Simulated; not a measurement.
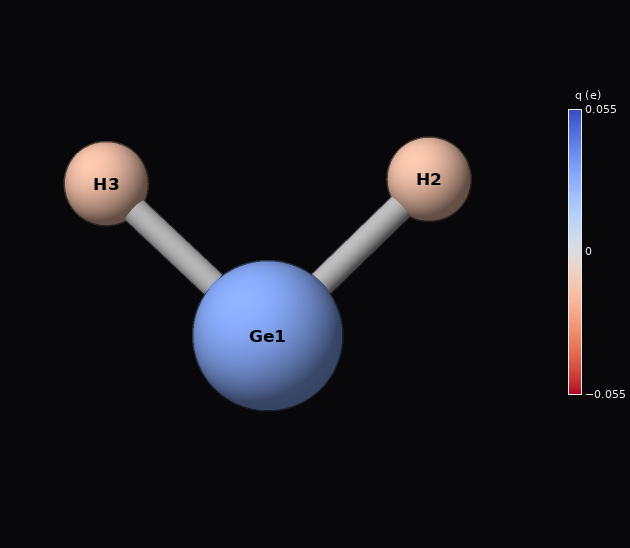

Atoms are coloured by their Mulliken charges. The computed structure is the end point of a PBE0-D4/def2-TZVP optimisation. Level of theory: RKS PBE0-D4/def2-TZVP.

Give the Mulliken charges atom by atom.

```tsv
atom	value (e)
Ge1	0.03
H2	−0.01
H3	−0.01
```

Mulliken values depend strongly on the basis set and can even reverse the polarity of a bond.

Time and hardware: the PBE0-D4/def2-TZVP relaxation behind this (3 atoms in its input) took 0.95 s of wall time on 2 threads of Intel Xeon 6975P-C. The host was shared, and the program was a development build.
